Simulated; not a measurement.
# C on Al(111): the work function

The potential energy of an electron, averaged over planes parallel to the surface, for a clean slab of Al(111) and one with C on its upper face (PBE). Zero is each slab's Fermi level.

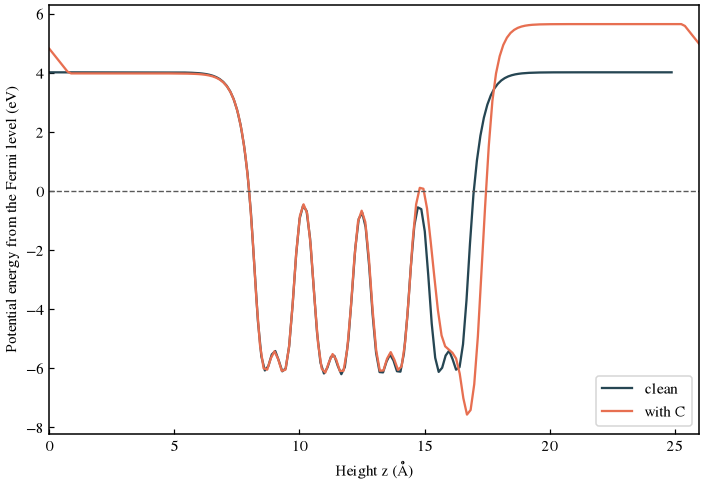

There is one C atom to 14.2 Å² of surface. C raises the work function of the covered face from 4.02 to 5.65 eV; the bare lower face of the same slab stays at 3.98 eV. A rise means that the layer carries a dipole with its negative end outwards, of 0.13 e Å for each adsorbate. The slopes at the cell's edges are the counter-step of the dipole correction.

Unless a measurement is named, the values are calculated.

Wall times of the underlying runs (PBE, cutoff 420 eV), all on 2 threads of Intel Xeon 6975P-C (Granite Rapids), shared host:

| run | formula | atoms | k-mesh | wall time |
| --- | --- | --- | --- | --- |
| relaxation of atoms | Al | 4 | 12×12×1 | 2.8 s |
| relaxation of atoms and DOS | Al8C | 18 | 6×6×1 | 60 s |
